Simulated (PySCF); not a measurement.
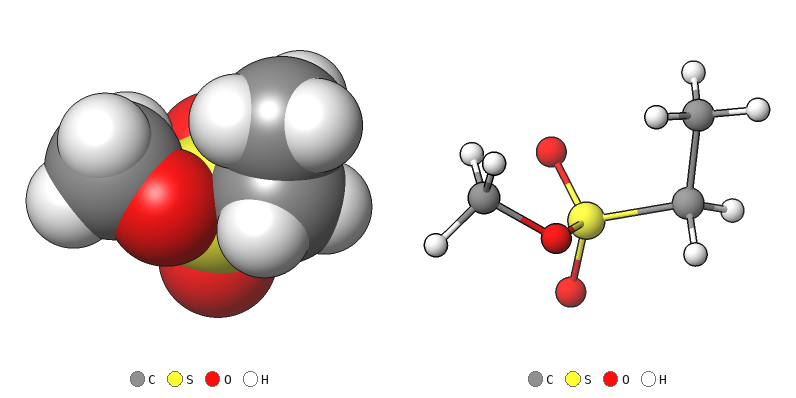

Two views of one molecule.

Geometry: a distorted geometry made from a computed GFN2-xTB structure, not a minimum.

Which formula does it have?

C₃H₈O₃S, 15 atoms: 3 carbon, 8 hydrogen, 3 oxygen and 1 sulfur.

Write the SMILES.

CCS(=O)(=O)OC

How many bonds of each kind are drawn?

8 C–H, 3 O–S, 1 C–C, 1 C–S, 1 C–O.

Does it have rings?

It has no ring.

The PBE0/pcSseg-1 NMR shielding run behind this (15 atoms in its input) took 21 s of wall time on one thread (processor not recorded).
